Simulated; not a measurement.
```sh
dft run in.yaml --threads 2 --pin off --events-out ev --progress --plain --max-ram 4352MiB
```

```yaml
crystal:
  periodic: [false, false, false]
  atoms:
    - {symbol: F, position_ang: [-1.052005, 1.616682, 0.658613]}
    - {symbol: Si, position_ang: [-0.357022, 0.327136, 0.035832]}
    - {symbol: F, position_ang: [-1.144410, -0.034936, -1.299352]}
    - {symbol: H, position_ang: [-0.551658, -0.800032, 0.995786]}
basis:
  gaussian: {orbitals: def2-TZVPP}
magnetization: {spin_polarized: true, initial_magnetization: 1}
hamiltonian: {xc: {name: B3LYP}, dispersion: d4}
```

Work out the structure from the coordinates.

Formula F2HSi. This geometry has Cs symmetry. It is an open-shell species. Coordination: 1 Si trigonal pyramidal.

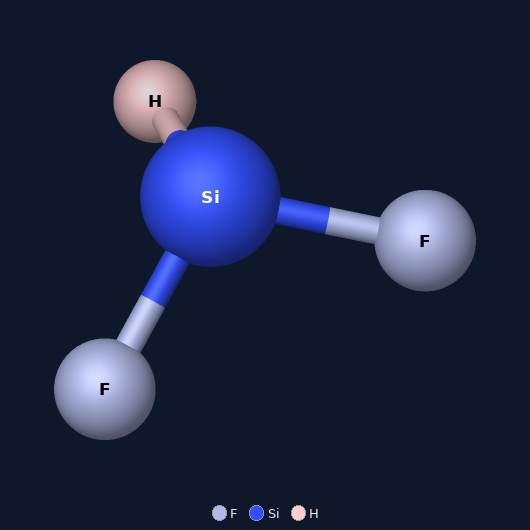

Run time: the B3LYP-D4/def2-TZVPP run behind this (4 atoms in its input) took 1.6 s on 2 threads of Arm Neoverse V1. The host was shared, so the time is rough. The program was a development build.
